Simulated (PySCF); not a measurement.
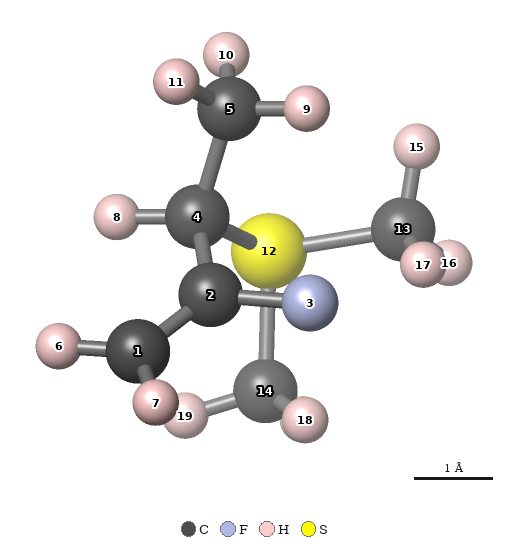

*The input geometry (ball-and-stick view, seen at a tilt; atoms are numbered from 1 in the order of the input).*

Bond lengths as drawn: C–C 1.32 to 1.52 Å, C–F 1.36 Å, C–H 1.07 to 1.09 Å and C–S 1.81 to 1.88 Å.

**Geometry relaxation, with input and output: C6H12FS (charge +1)**

- system: C6H12FS, charge +1
- method: PBE0-D3(BJ)/def2-SVP geometry optimisation, gas phase (PySCF 2.14.0)

Input:
```
{"job": {"xc": "PBE0", "basis": "def2-SVP", "d3": "d3bj", "grid": 1, "kind": "geom"}, "charge": 1, "multiplicity": 1}
C     -1.829367     0.399064     0.702862
C     -0.527210     0.321919     0.897463
F      0.119833     1.297349     1.580064
C      0.394067    -0.750100     0.415090
C      1.464470    -0.219462    -0.526058
H     -2.361967    -0.362895     0.166520
H     -2.389758     1.248660     1.051040
H     -0.192382    -1.530164    -0.074608
H      1.989687     0.628804    -0.093640
H      2.178193    -0.998255    -0.783885
H      0.989135     0.118746    -1.444871
S      1.230600    -1.681215     1.816574
C      2.435225    -0.499855     2.470021
C     -0.029137    -1.594841     3.112090
H      3.260813    -0.428944     1.768082
H      2.804579    -0.907902     3.407186
H      1.988910     0.475394     2.635975
H     -0.230257    -0.565343     3.392457
H     -0.933826    -2.072119     2.746365
H      0.342876    -2.148305     3.970456
```

The first line tells a small driver script what to run in PySCF; the rest is the geometry in Å.

Machine: 1 CPU thread, shared host.

Launch command:
```bash
OMP_NUM_THREADS=1 python <driver script> task.json out
```

Log:
```
step   0  E = -732.73792771  max force = 0.013612
step   1  E = -732.74094304  max force = 0.003806
step   2  E = -732.74110377  max force = 0.001362
step   3  E = -732.74117156  max force = 0.001070
step   4  E = -732.74123640  max force = 0.000864
step   5  E = -732.74096842  max force = 0.001196
step   6  E = -732.74123344  max force = 0.000787
step   7  E = -732.74123934  max force = 0.000784
step   8  E = -732.74127687  max force = 0.000322
step   9  E = -732.74128520  max force = 0.000227
optimisation converged
```

Trajectory as extended XYZ (Å, eV, eV/Å), 10 frames, from step=0 to step=9:
```
20
Properties=species:S:1:pos:R:3:forces:R:3 step=0 energy=-19938.81460
C    -1.8294    0.3991    0.7029   -0.0081  -0.0176   0.0011
C    -0.5272    0.3219    0.8975    0.6999   0.1368   0.5000
F     0.1198    1.2974    1.5801   -0.1372  -0.3827  -0.2792
C     0.3941   -0.7501    0.4151    0.1569   0.5435   0.0022
C     1.4645   -0.2195   -0.5261   -0.1207  -0.2694   0.3130
H    -2.3620   -0.3629    0.1665   -0.2549  -0.5416  -0.3191
H    -2.3898    1.2487    1.0510   -0.2495   0.5376   0.2094
H    -0.1924   -1.5302   -0.0746   -0.1435  -0.2830  -0.0526
H     1.9897    0.6288   -0.0936    0.1849   0.2986   0.1499
H     2.1782   -0.9983   -0.7839    0.3339  -0.2883  -0.1755
H     0.9891    0.1187   -1.4449   -0.2095   0.0957  -0.2993
S     1.2306   -1.6812    1.8166   -0.4009   0.6859   0.2850
C     2.4352   -0.4999    2.4700   -0.1325  -0.2366  -0.1849
C    -0.0291   -1.5948    3.1121    0.2746  -0.2244  -0.1915
H     3.2608   -0.4289    1.7681    0.2960  -0.0444  -0.3026
H     2.8046   -0.9079    3.4072    0.1233  -0.2896   0.3383
H     1.9889    0.4754    2.6360   -0.3164   0.3151  -0.0206
H    -0.2303   -0.5653    3.3925   -0.0081   0.4556  -0.0333
H    -0.9338   -2.0721    2.7464   -0.3064  -0.2183  -0.2202
H     0.3429   -2.1483    3.9705    0.2180  -0.2729   0.2797
20
Properties=species:S:1:pos:R:3:forces:R:3 step=1 energy=-19938.89665
C    -1.7901    0.4550    0.7578   -0.0448   0.0096   0.0076
C    -0.4689    0.4022    0.8857   -0.0059   0.0237  -0.1957
F     0.2134    1.3962    1.4662    0.0122   0.0493   0.0757
C     0.4230   -0.6812    0.3917   -0.0434  -0.1891   0.1120
C     1.5395   -0.2279   -0.5319    0.0052   0.0797  -0.0397
H    -2.3336   -0.3574    0.2715    0.0179   0.0251   0.0371
H    -2.3456    1.3282    1.1092    0.0134  -0.0274  -0.0124
H    -0.1848   -1.4670   -0.0867    0.0154   0.0487   0.0278
H     2.0978    0.6171   -0.1052   -0.0044  -0.0150  -0.0162
H     2.2355   -1.0439   -0.7776   -0.0306  -0.0183   0.0153
H     1.0822    0.1163   -1.4718    0.0245   0.0034   0.0212
S     1.1852   -1.6322    1.8115    0.0281  -0.0531  -0.0212
C     2.3798   -0.4992    2.5351   -0.0330   0.0066   0.0247
C    -0.1121   -1.6757    3.0535    0.0401   0.1161  -0.0437
H     3.2214   -0.4191    1.8344   -0.0140   0.0064   0.0122
H     2.7314   -0.9656    3.4669   -0.0098  -0.0009  -0.0288
H     1.9158    0.4777    2.7206    0.0323  -0.0084   0.0093
H    -0.3801   -0.6492    3.3399   -0.0472  -0.0584   0.0460
H    -0.9763   -2.2014    2.6246    0.0335  -0.0045  -0.0183
H     0.2788   -2.2450    3.9085    0.0104   0.0064  -0.0129
20
Properties=species:S:1:pos:R:3:forces:R:3 step=2 energy=-19938.90103
C    -1.7815    0.4570    0.7245   -0.0028   0.0001  -0.0144
C    -0.4602    0.4052    0.8578   -0.0533  -0.0148   0.0306
F     0.2149    1.4083    1.4343    0.0235   0.0148  -0.0087
C     0.4338   -0.6945    0.4032    0.0512  -0.0041  -0.0405
C     1.5458   -0.2598   -0.5391    0.0069   0.0116  -0.0144
H    -2.3251   -0.3634    0.2522    0.0140   0.0234   0.0299
H    -2.3352    1.3388    1.0568    0.0127  -0.0292  -0.0204
H    -0.1743   -1.4918   -0.0530    0.0105   0.0086   0.0126
H     2.1169    0.5831   -0.1253   -0.0016  -0.0101  -0.0164
H     2.2297   -1.0884   -0.7790   -0.0255   0.0131   0.0131
H     1.0865    0.0804   -1.4789    0.0089  -0.0025   0.0173
S     1.2136   -1.6031    1.8318   -0.0700  -0.0316  -0.0128
C     2.3552   -0.4360    2.5812    0.0277   0.0096  -0.0012
C    -0.1066   -1.6977    3.0420    0.0080   0.0046   0.0303
H     3.2029   -0.3243    1.8916   -0.0138   0.0146   0.0254
H     2.7093   -0.9060    3.5104   -0.0025   0.0131  -0.0254
H     1.8646    0.5265    2.7729    0.0051  -0.0259  -0.0012
H    -0.4252   -0.6892    3.3387   -0.0180  -0.0212   0.0110
H    -0.9390   -2.2519    2.5853    0.0382   0.0035   0.0049
H     0.2853   -2.2649    3.8988   -0.0192   0.0226  -0.0198
20
Properties=species:S:1:pos:R:3:forces:R:3 step=3 energy=-19938.90287
C    -1.7603    0.4659    0.7210    0.0154  -0.0006  -0.0034
C    -0.4369    0.4170    0.8322   -0.0008   0.0185   0.0296
F     0.2515    1.4404    1.3559    0.0015  -0.0244   0.0021
C     0.4483   -0.7003    0.4018    0.0130   0.0550  -0.0437
C     1.5681   -0.2905   -0.5427   -0.0020  -0.0241   0.0151
H    -2.3120   -0.3695    0.2886   -0.0039  -0.0060   0.0126
H    -2.3085    1.3574    1.0328    0.0003   0.0034  -0.0125
H    -0.1658   -1.4975   -0.0442   -0.0061  -0.0131  -0.0059
H     2.1519    0.5474   -0.1383    0.0021  -0.0034  -0.0024
H     2.2373   -1.1332   -0.7718   -0.0043   0.0069   0.0004
H     1.1156    0.0474   -1.4859   -0.0040  -0.0027  -0.0036
S     1.2065   -1.5953    1.8478   -0.0038   0.0137  -0.0012
C     2.3277   -0.4162    2.6098    0.0127  -0.0055   0.0000
C    -0.1308   -1.6950    3.0363   -0.0145  -0.0483   0.0160
H     3.1751   -0.2812    1.9252   -0.0012   0.0082  -0.0009
H     2.6879   -0.8897    3.5339    0.0025   0.0079   0.0013
H     1.8211    0.5356    2.8100   -0.0086  -0.0028  -0.0020
H    -0.4836   -0.6946    3.3197    0.0065   0.0150  -0.0160
H    -0.9387   -2.2755    2.5696    0.0060  -0.0045   0.0139
H     0.2572   -2.2448    3.9053   -0.0108   0.0068   0.0005
20
Properties=species:S:1:pos:R:3:forces:R:3 step=4 energy=-19938.90464
C    -1.7208    0.5152    0.7358    0.0144   0.0046   0.0117
C    -0.3960    0.4546    0.8188    0.0364  -0.0013   0.0133
F     0.3196    1.4824    1.2936   -0.0128  -0.0199  -0.0027
C     0.4623   -0.6879    0.3983   -0.0035   0.0444  -0.0127
C     1.5897   -0.3177   -0.5525   -0.0121  -0.0186   0.0188
H    -2.2887   -0.3298    0.3470   -0.0190  -0.0197  -0.0142
H    -2.2559    1.4199    1.0287   -0.0052   0.0293   0.0072
H    -0.1710   -1.4760   -0.0366   -0.0159  -0.0155  -0.0156
H     2.1953    0.5108   -0.1618    0.0079   0.0041   0.0094
H     2.2360   -1.1802   -0.7693    0.0122  -0.0065  -0.0106
H     1.1443    0.0181   -1.4994   -0.0092   0.0029  -0.0161
S     1.2028   -1.5893    1.8488    0.0327   0.0138   0.0258
C     2.2833   -0.3998    2.6529   -0.0095  -0.0047  -0.0084
C    -0.1582   -1.7390    3.0043   -0.0155  -0.0228  -0.0146
H     3.1320   -0.2218    1.9807    0.0127   0.0057  -0.0186
H     2.6491   -0.8840    3.5683    0.0052  -0.0111   0.0202
H     1.7494    0.5323    2.8709   -0.0187   0.0140   0.0021
H    -0.5673   -0.7550    3.2683    0.0098   0.0269  -0.0175
H    -0.9230   -2.3623    2.5223   -0.0220  -0.0184   0.0002
H     0.2293   -2.2627    3.8883    0.0122  -0.0071   0.0222
20
Properties=species:S:1:pos:R:3:forces:R:3 step=5 energy=-19938.89734
C    -1.5733    0.6776    0.7731   -0.0033   0.0015   0.0285
C    -0.2491    0.5592    0.7662    0.0615   0.0009  -0.0208
F     0.5471    1.5856    1.0835   -0.0396  -0.0583   0.0217
C     0.5181   -0.6617    0.3897   -0.0162  -0.0099   0.0133
C     1.6697   -0.4194   -0.5708   -0.0189   0.0105  -0.0003
H    -2.1993   -0.1742    0.5102   -0.0403  -0.0248  -0.0401
H    -2.0530    1.6268    1.0146    0.0085   0.0498   0.0262
H    -0.1733   -1.4173   -0.0140   -0.0172  -0.0027  -0.0183
H     2.3436    0.3695   -0.2120    0.0135   0.0074   0.0226
H     2.2408   -1.3394   -0.7533    0.0212  -0.0227  -0.0183
H     1.2519   -0.0824   -1.5299   -0.0038   0.0158  -0.0219
S     1.1896   -1.5694    1.8703    0.0604  -0.0070   0.0424
C     2.1126   -0.3439    2.8050   -0.0228   0.0008  -0.0556
C    -0.2556   -1.8656    2.8855   -0.0030   0.0009  -0.0214
H     2.9582   -0.0300    2.1805    0.0287   0.0054  -0.0212
H     2.4968   -0.8528    3.6984   -0.0053  -0.0222   0.0366
H     1.4831    0.5147    3.0640   -0.0449   0.0341   0.0135
H    -0.8238   -0.9409    3.0546    0.0326   0.0532  -0.0111
H    -0.8682   -2.6104    2.3617   -0.0282  -0.0343  -0.0285
H     0.0984   -2.2986    3.8298    0.0170   0.0016   0.0527
20
Properties=species:S:1:pos:R:3:forces:R:3 step=6 energy=-19938.90456
C    -1.6478    0.5998    0.7558   -0.0019   0.0001   0.0175
C    -0.3224    0.5079    0.7949    0.0403   0.0008  -0.0124
F     0.4365    1.5353    1.1939   -0.0156  -0.0247   0.0031
C     0.4889   -0.6754    0.3932   -0.0158   0.0009   0.0166
C     1.6277   -0.3701   -0.5653   -0.0079   0.0011   0.0043
H    -2.2480   -0.2487    0.4281   -0.0246  -0.0159  -0.0247
H    -2.1526    1.5293    1.0239    0.0042   0.0317   0.0164
H    -0.1752   -1.4478   -0.0248   -0.0139  -0.0028  -0.0098
H     2.2697    0.4387   -0.1919    0.0089   0.0057   0.0127
H     2.2360   -1.2627   -0.7670    0.0141  -0.0143  -0.0118
H     1.1943   -0.0328   -1.5174   -0.0043   0.0093  -0.0134
S     1.1977   -1.5809    1.8585    0.0405   0.0001   0.0165
C     2.2011   -0.3706    2.7285   -0.0238  -0.0040  -0.0123
C    -0.2076   -1.8055    2.9468   -0.0011   0.0024  -0.0148
H     3.0495   -0.1230    2.0781    0.0157   0.0036  -0.0179
H     2.5767   -0.8683    3.6324    0.0017  -0.0154   0.0212
H     1.6181    0.5257    2.9695   -0.0226   0.0198   0.0062
H    -0.6987   -0.8476    3.1649    0.0125   0.0257  -0.0125
H    -0.8992   -2.4934    2.4430   -0.0215  -0.0221  -0.0155
H     0.1681   -2.2822    3.8617    0.0153  -0.0020   0.0307
20
Properties=species:S:1:pos:R:3:forces:R:3 step=7 energy=-19938.90472
C    -1.6077    0.6452    0.7586   -0.0125  -0.0019   0.0075
C    -0.2838    0.5273    0.7855    0.0181  -0.0154  -0.0093
F     0.4962    1.5430    1.1708    0.0006   0.0022  -0.0046
C     0.5042   -0.6733    0.3886   -0.0391  -0.0202   0.0358
C     1.6497   -0.3941   -0.5693    0.0033   0.0070  -0.0066
H    -2.2297   -0.1928    0.4431   -0.0128  -0.0026  -0.0221
H    -2.0890    1.5889    1.0227    0.0078   0.0102   0.0158
H    -0.1740   -1.4358   -0.0259   -0.0038   0.0068  -0.0016
H     2.3110    0.3991   -0.1956    0.0042   0.0021   0.0093
H     2.2372   -1.3003   -0.7720    0.0067  -0.0098  -0.0067
H     1.2239   -0.0456   -1.5214    0.0013   0.0080  -0.0023
S     1.1951   -1.5816    1.8636    0.0403  -0.0080  -0.0001
C     2.1519   -0.3587    2.7672   -0.0122   0.0031   0.0004
C    -0.2320   -1.8392    2.9160   -0.0016   0.0244  -0.0199
H     2.9995   -0.0725    2.1311    0.0064   0.0006  -0.0056
H     2.5317   -0.8611    3.6673   -0.0016  -0.0110   0.0058
H     1.5391    0.5155    3.0177   -0.0085   0.0049   0.0020
H    -0.7594   -0.8922    3.0975    0.0029   0.0049  -0.0038
H    -0.8841   -2.5623    2.4080   -0.0112  -0.0084  -0.0110
H     0.1333   -2.2815    3.8527    0.0118   0.0032   0.0167
20
Properties=species:S:1:pos:R:3:forces:R:3 step=8 energy=-19938.90574
C    -1.5945    0.6630    0.7563   -0.0076   0.0027  -0.0007
C    -0.2720    0.5282    0.7867    0.0002  -0.0100  -0.0110
F     0.5173    1.5329    1.1818    0.0018   0.0151  -0.0010
C     0.5068   -0.6767    0.3866   -0.0023  -0.0155   0.0166
C     1.6562   -0.4002   -0.5683    0.0006   0.0082  -0.0094
H    -2.2284   -0.1617    0.4279    0.0018   0.0062  -0.0032
H    -2.0608    1.6124    1.0285    0.0035  -0.0063   0.0032
H    -0.1761   -1.4334   -0.0312    0.0029   0.0041   0.0060
H     2.3263    0.3810   -0.1842   -0.0006  -0.0026   0.0008
H     2.2342   -1.3105   -0.7817   -0.0037  -0.0028   0.0005
H     1.2351   -0.0350   -1.5164    0.0051   0.0034   0.0048
S     1.1930   -1.5895    1.8624   -0.0015  -0.0081  -0.0065
C     2.1399   -0.3677    2.7780   -0.0036   0.0087   0.0056
C    -0.2434   -1.8403    2.9042    0.0043   0.0133   0.0026
H     2.9891   -0.0709    2.1484   -0.0027  -0.0017   0.0033
H     2.5175   -0.8756    3.6765   -0.0024  -0.0041  -0.0073
H     1.5191    0.5001    3.0325    0.0092  -0.0038  -0.0003
H    -0.7739   -0.8906    3.0625   -0.0058  -0.0127   0.0013
H    -0.8880   -2.5751    2.4023    0.0008   0.0041  -0.0011
H     0.1148   -2.2623    3.8536    0.0000   0.0018  -0.0042
20
Properties=species:S:1:pos:R:3:forces:R:3 step=9 energy=-19938.90596
C    -1.5771    0.6883    0.7568    0.0015   0.0019  -0.0011
C    -0.2557    0.5411    0.7845   -0.0016  -0.0040   0.0047
F     0.5439    1.5390    1.1767   -0.0044  -0.0020   0.0009
C     0.5108   -0.6720    0.3856    0.0117  -0.0005  -0.0051
C     1.6656   -0.4053   -0.5661   -0.0037  -0.0013  -0.0019
H    -2.2193   -0.1300    0.4288    0.0010   0.0042  -0.0002
H    -2.0335    1.6420    1.0304    0.0008  -0.0018  -0.0001
H    -0.1791   -1.4208   -0.0344   -0.0001   0.0015  -0.0015
H     2.3456    0.3643   -0.1761    0.0006  -0.0032   0.0013
H     2.2313   -1.3224   -0.7838   -0.0031   0.0010  -0.0001
H     1.2515   -0.0280   -1.5125    0.0021   0.0022   0.0011
S     1.1842   -1.5949    1.8602   -0.0019   0.0043   0.0074
C     2.1262   -0.3812    2.7918    0.0024   0.0025  -0.0069
C    -0.2604   -1.8476    2.8894   -0.0046  -0.0093  -0.0020
H     2.9774   -0.0765    2.1688   -0.0015  -0.0016   0.0021
H     2.5009   -0.8986    3.6860   -0.0031  -0.0008  -0.0031
H     1.5034    0.4830    3.0528    0.0036   0.0029   0.0022
H    -0.8011   -0.9017    3.0346    0.0016   0.0008   0.0018
H    -0.8938   -2.5916    2.3868    0.0014   0.0036   0.0034
H     0.0913   -2.2588    3.8459   -0.0027  -0.0004  -0.0030
```

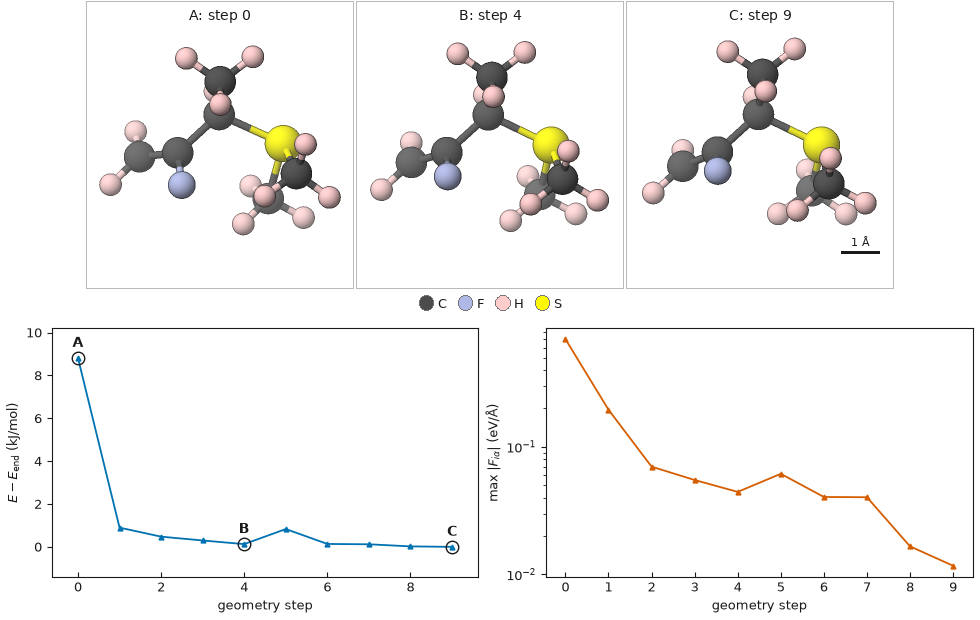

*Frames of the relaxation (ball-and-stick view, seen at a tilt) above the curves, on which the letters mark them (steps are counted from 0).*

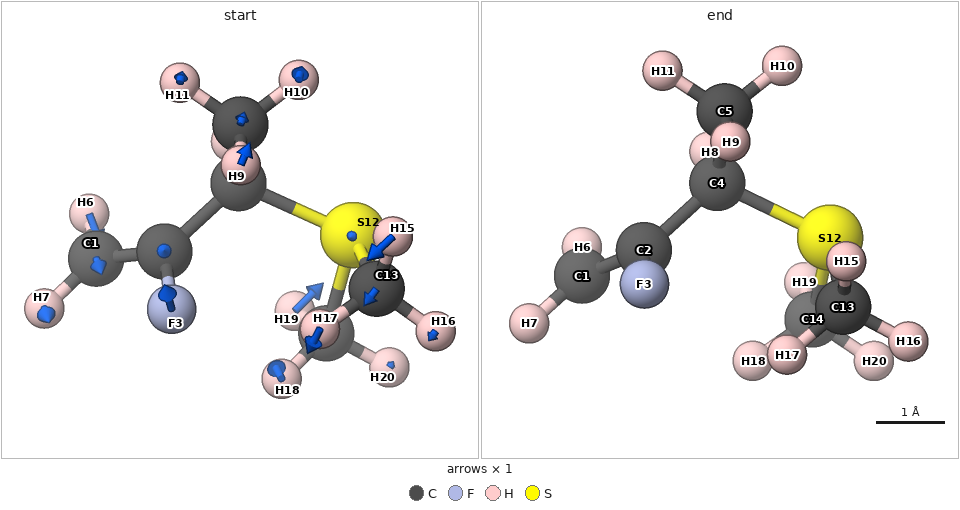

*Before (left) and after (right) the relaxation, at one scale (ball-and-stick view, seen at a tilt). The blue arrows give the displacements, at true length.*

The largest move after the best rigid fit is that of H19, 0.64 Å. Largest moves by element: H 0.64 Å, F 0.59 Å, C 0.33 Å, S 0.14 Å. Among the contacts that change: C2–F3 1.355 → 1.338 Å, C1–H6 1.073 → 1.091 Å, S12–C14 1.809 → 1.792 Å, C1–H7 1.076 → 1.092 Å. Among the angles that change: C13–S12–C14 100.0° → 102.7°, C2–C4–C5 112.6° → 114.6°. After 9 geometry steps the energy has fallen by 8.81 kJ/mol. The largest force component goes from 0.7 to 0.012 eV/Å. (Atoms are counted from 1 in the order of the input.)

Summary:

| quantity | value |
| --- | --- |
| outcome | converged |
| total energy | −732.741285 hartree |
| point group | C1 |
| wall time | 2.8 min |
| peak memory | 0.79 GiB |

Hardware: one thread of Arm Neoverse V2. The machine was shared with other jobs.
